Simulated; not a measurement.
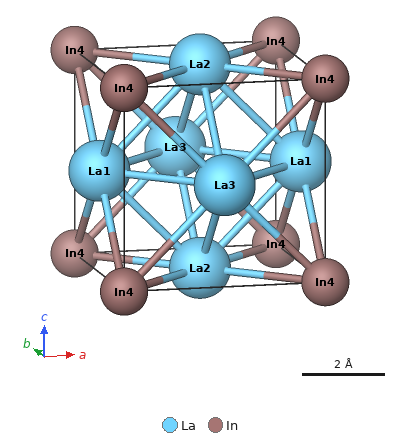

**Figure 1.** The structure (ball-and-stick view of the cell of the calculation, seen slightly off an axis; atoms are numbered from 1 in the order of the input). An atom can appear more than once, as a periodic image. Near neighbours in the periodic cell (some may lie outside the picture): La has 4 In at 3.59 Å and 8 La at 3.59 Å; In has 12 La at 3.59 Å.

La$_{3}$In: single-point calculation

- system: La$_{3}$In (4 atoms in the cell)
- method: DFT, PBE, plane waves, PAW, no spin polarisation

The structure was built on a prototype by a generator; it need not be a known phase. Figures and captions count atoms from 1; the log counts them from 0 in places.

Input file
```yaml
crystal:
  lattice:
    - [5.070318589, 0.0, 0.0]
    - [0.0, 5.070318589, 0.0]
    - [0.0, 0.0, 5.070318589]
  atoms:
    - { symbol: La, position: [0.0, 0.5, 0.5] }
    - { symbol: La, position: [0.5, 0.5, 0.0] }
    - { symbol: La, position: [0.5, 0.0, 0.5] }
    - { symbol: In, position: [0.0, 0.0, 0.0] }
basis:
  ecutwfc: 420
kpoints:
  mp_grid: { grid: [6, 6, 6] }
hamiltonian:
  xc: pbe
scf:
  occupations: { method: cold, width: 0.05 }
  n_extra_bands: 16
output:
  forces: true
  eigenvalues: true
  stress: true
```

Run on 8 threads of AMD EPYC (Zen 3), 32 GiB of memory available, shared host.

Launch command:
```bash
dft run input.yaml --threads 8 --pin off --max-ram 14336MiB --backend cpu --events-out ev --progress --plain --runs-dir out
```

Log
```
scf.n_extra_bands = 16 over 23 filled bands (N_el = 46.0): the run solves 39 bands
Engine: dft, x86_64-unknown-linux-gnu
Pseudopotentials: kind: paw
Pseudopotential: La, paw, valence charge 11, recommended cutoff 420 eV (normal), La.paw
Pseudopotential: In, paw, valence charge 13, recommended cutoff 420 eV (normal), In.paw
Functional definition: PBE
  parameter kappa = 0.804
  parameter beta = 0.06672455060314922
  exchange = pbe_x(kappa = kappa, mu = beta*pi^2/3)
  correlation = pbe_c(beta = beta)
Crystal: 4 atoms, lattice volume = 130.348 Å³
Basis set: ecut = 420 eV, 2517 PW (Γ), exchange–correlation on 72×72×72 points (8 copies of the dense FFT grid, shifted against one another)
Bands: 39, of which v1, the nominal top of the filled ones, is band 23 counted from 1 (22 counted from 0)
Symmetry: 48 space group operations
Space group: Pm-3m (ITA 221), of the structure as read, at distance tolerance 5.1e-5 Å
k-points: 20 of 216
Non-local potential: La, projectors of the file, l = 0: 3, l = 1: 2, l = 2: 2, l = 3: 3
Non-local potential: In, projectors of the file, l = 0: 2, l = 1: 2, l = 2: 2, l = 3: 2
PAW form: soft (Blöchl's): semilocal exchange-correlation on the pseudo side does not see the compensation charge
PAW one-centre angular grid: La, 590 points (default); XC on 64 Gauss nodes
PAW one-centre angular grid: In, 590 points (default); XC on 64 Gauss nodes
Initial density: superposition of atomic densities (neutral atoms: chi_scale 0, normalization atom), corrected by the library's trained network
Initial wavefunctions: pseudopotential atomic-orbital guess
Functional: x = pbe(κ = 0.804, μ = 0.2195149727645171), c = pbe(β = 0.06672455060314922)
SCF iter   1: F=—  HF=-24349.356379 eV  |F-HF|=—  |Δ(HF+E_count)|=         —  Δρ=4.50e-3  dr2=6.70e-2  ethr=1.77e-3  ⟨swp⟩=5.7  Hψ=3426  notcnv=0  defer=8
preconditioner: auto → Kerker (q_TF=auto, 2.294 Å⁻¹)  [metal: Δε(μ)=0.107 eV  Ē_g=12.793 eV  σ=0.050 eV  W_gap=0.45  n_scr=26 (ndim 8)  ℏωp=20.6 eV  f_vac=0.000  D(μ)=7.61/eV (n_scr^D=80)]
SCF iter   2: F=—  HF=-24349.345326 eV  |F-HF|=—  |Δ(HF+E_count)|=   1.11e-2  S|Δr|=    0.00e0  Δρ=2.83e-3  dr2=2.76e-2  ethr=1.46e-4  ⟨swp⟩=1.6  Hψ=956  notcnv=0  defer=26
SCF iter   3: F=—  HF=-24349.340127 eV  |F-HF|=—  |Δ(HF+E_count)|=   5.20e-3  S|Δr|=    0.00e0  Δρ=7.06e-4  dr2=5.29e-4  ethr=6.00e-5  ⟨swp⟩=2.3  Hψ=792  notcnv=0  defer=26
SCF iter   4: F=—  HF=-24349.340000 eV  |F-HF|=—  |Δ(HF+E_count)|=   1.26e-4  S|Δr|=    0.00e0  Δρ=2.88e-4  dr2=1.07e-4  ethr=1.15e-6  ⟨swp⟩=2.0  Hψ=934  notcnv=0  defer=26
SCF iter   5: F=—  HF=-24349.340006 eV  |F-HF|=—  |Δ(HF+E_count)|=   5.66e-6  S|Δr|=    0.00e0  Δρ=5.66e-5  dr2=3.72e-6  ethr=2.32e-7  ⟨swp⟩=3.0  Hψ=1056  notcnv=0  defer=26
SCF iter   6: F=—  HF=-24349.340086 eV  |F-HF|=—  |Δ(HF+E_count)|=   8.01e-5  S|Δr|=    0.00e0  Δρ=1.06e-5  dr2=1.69e-7  ethr=8.09e-9  ⟨swp⟩=2.0  Hψ=857  notcnv=0  defer=57
SCF iter   7: F=-24349.340086 eV  HF=-24349.340086 eV  |F-HF|=1.60e-9  |Δ(HF+E_count)|=   1.25e-8  S|Δr|=    0.00e0  Δρ=2.04e-6  dr2=5.07e-9  ethr=2.17e-10  ⟨swp⟩=13.1  Hψ=4415  notcnv=0
SCF 1 converged in 7 iterations: F = -24349.340086 eV  dr2 = 5.07e-9
  greatest PAW one-centre occupation: 0.979 electrons in one spin orbital (limit 2), on the In atom at site 3 (counted from 0), in its partial waves of l = 2
SCF converged after 7 iterations
Stability not checked: this state was not tested for a lower state beside it, because cold or Methfessel-Paxton smearing, or corrected tetrahedra, fill the levels in a way that the test cannot read (fill_not_monotonic; see scf.lower_state_search)
Free energy (F): -24349.340086 eV
Harris-Foulkes:  -24349.340086 eV  (|F-HF|=1.60e-9)
Internal energy: -24349.340658 eV  (E = F + TS)
E sigma→0 (E₀):  -24349.340277 eV
Entropy (-TS):   0.000572 eV (0.143 meV/atom)
Fermi energy:    11.416729 eV
--- Per-component energies (eV) ---
  E_band       = -122.119380
  E_kinetic    = 823.564657
  E_local      = -2104.290300  (includes V_loc(G=0)·N_el)
  E_nonlocal   = 649.580771
  E_hartree    = 771.570021
  E_xc         = -634.882959
  E_vxc        = -544.179309  (∫ρ·V_xc dr)
  E_paw        = -20401.235059  (= ΣΔE_a)
  E_vpaw       = -489.933369  (= ΣTr[D̂ρ^β])
  E_aug_tail   = 0.000024  (compensation charges beyond the density's cutoff)
  E_ewald      = -3453.647812
  E_smearing   = 0.000572  (= −TS)
  E_closure    = -0.000000  (closes the sum)
  Σ components = -24349.340086   (vs F -24349.340086, Δ=0.00e0)
--- Forces (eV/Å), atoms counted from 1 ---
  atom   1  La     0.00000000     0.00000000    -0.00000000
  atom   2  La    -0.00000000     0.00000000    -0.00000000
  atom   3  La     0.00000000    -0.00000000     0.00000000
  atom   4  In    -0.00000000     0.00000000     0.00000000
  max |Σ_I F_I| component: 8.28e-30 eV/Å
--- Stress (GPa, compression-positive) ---
        0.002126       0.000000       0.000000
        0.000000       0.002126       0.000000
       -0.000000       0.000000       0.002126
  P = ⅓ Tr σ = 0.0021 GPa (0.021 kbar)
--- Band table (eV; the first three rows and the last of 20) ---
  k-point 0: bands = ["-21.3988", "-21.0798", "-21.0798", "-5.6466", "-5.6466", "-5.6466", "-4.7878", "-4.7878", "-4.7878", "-4.3524", "-4.3524", "-4.3524", "-2.3486", "-2.3486", "-2.3486", "-2.3387", "-2.3387", "5.5930", "8.8202", "10.5619", "10.5619", "10.5983", "10.5983", "10.5983", "12.2359", "12.2359", "12.2359", "12.8515", "13.2232", "13.2232", "13.2232", "13.2811", "13.2811", "13.2811", "13.4638", "13.4638", "13.4638", "13.6184", "13.6184"]
  k-point 1: bands = ["-21.3804", "-21.0991", "-21.0795", "-5.6027", "-5.6027", "-5.5788", "-4.8120", "-4.8120", "-4.8040", "-4.4629", "-4.3898", "-4.3898", "-2.3485", "-2.3395", "-2.3395", "-2.3359", "-2.3312", "5.7981", "9.0776", "10.2862", "10.6611", "10.6764", "10.6764", "10.8252", "12.1114", "12.1709", "12.1709", "12.7729", "13.1366", "13.2277", "13.2277", "13.2729", "13.2764", "13.2764", "13.4353", "13.4477", "13.4477", "13.6108", "13.6179"]
  k-point 2: bands = ["-21.3326", "-21.1485", "-21.0788", "-5.4954", "-5.4954", "-5.3834", "-4.8839", "-4.8839", "-4.8360", "-4.7415", "-4.4600", "-4.4600", "-2.3482", "-2.3304", "-2.3214", "-2.3214", "-2.3168", "6.3046", "9.4196", "9.7961", "10.7370", "10.7370", "10.8079", "11.5106", "12.3156", "12.3156", "12.3442", "12.5794", "12.8436", "13.1569", "13.1569", "13.2001", "13.3042", "13.3042", "13.3079", "13.4210", "13.4210", "13.5773", "13.6035"]
  k-point 19: bands = ["-21.1840", "-21.1840", "-21.1840", "-6.1218", "-5.5335", "-5.5335", "-5.5335", "-4.4047", "-4.4047", "-4.3452", "-4.3452", "-4.3452", "-2.3471", "-2.3471", "-2.3471", "-2.3245", "-2.3245", "6.0952", "10.3518", "10.3518", "10.3518", "11.7038", "11.7038", "11.7038", "12.6613", "12.8499", "12.8499", "12.8499", "12.9350", "12.9350", "12.9350", "13.1910", "13.1910", "13.3337", "13.3337", "13.3337", "13.6055", "13.6055", "13.6055"]
```

Key numbers

- outcome: converged
- space group (tolerance 0.01 Å): Pm-3m (221)
- electrons treated: 46
- free energy: −24349.3401 eV
- Fermi energy: 11.417 eV
- gap on the k-point mesh: none (metallic)
- pressure: 0.00 GPa
- largest force (length of the vector): under 0.001 eV/Å
- wall time: 1.4 s (CPU time 8 s)
- peak memory: 0.66 GiB

Notes

Settings chosen away from the usual ones: scf.occupations.method set to cold (from gaussian); scf.n_extra_bands set to 16.
